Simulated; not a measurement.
# Cs on the B site in BN: how the atoms around it move

Cs on the B site in BN, a crystal with space group P6₃mc: neutral, in a supercell of 128 atoms. The atoms were relaxed with r²SCAN.

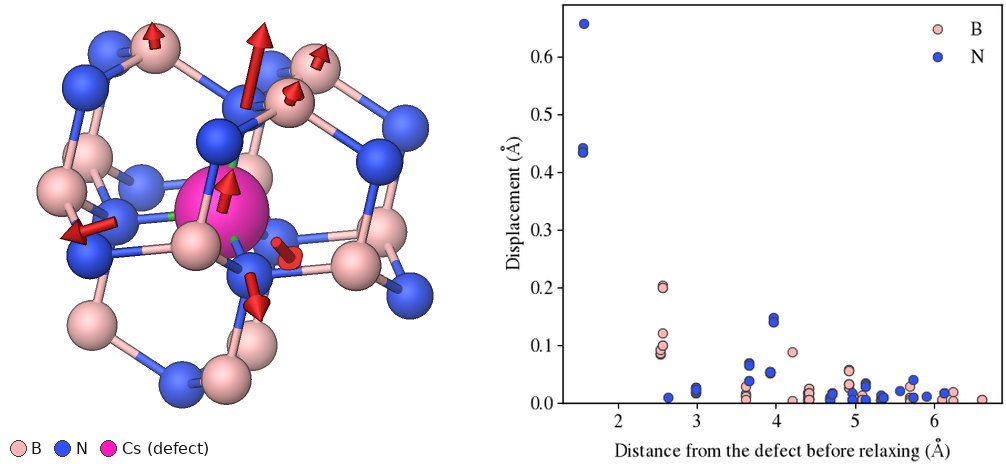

Left: the surroundings of the defect before relaxing, with arrows 2 times as long as the displacements. Right: how far each other atom moves.

The nearest neighbours of the Cs atom are four N. Their distance from it grows from 1.56 to 2.08 Å on average. They don't all do so alike: afterwards they lie between 1.89 and 2.15 Å away. Cs itself leaves the site's centre by 0.34 Å. The largest displacement of another atom is 0.66 Å; beyond 4.9 Å, half the shortest distance between a defect and its periodic image, no atom moves by more than 0.06 Å.

The run (relaxation of atoms, r2SCAN, CsB63N64, 128 atoms, k-mesh 1×1×1, cutoff 500 eV) took 3.6 min on 4 threads of Arm Neoverse V2, shared host.
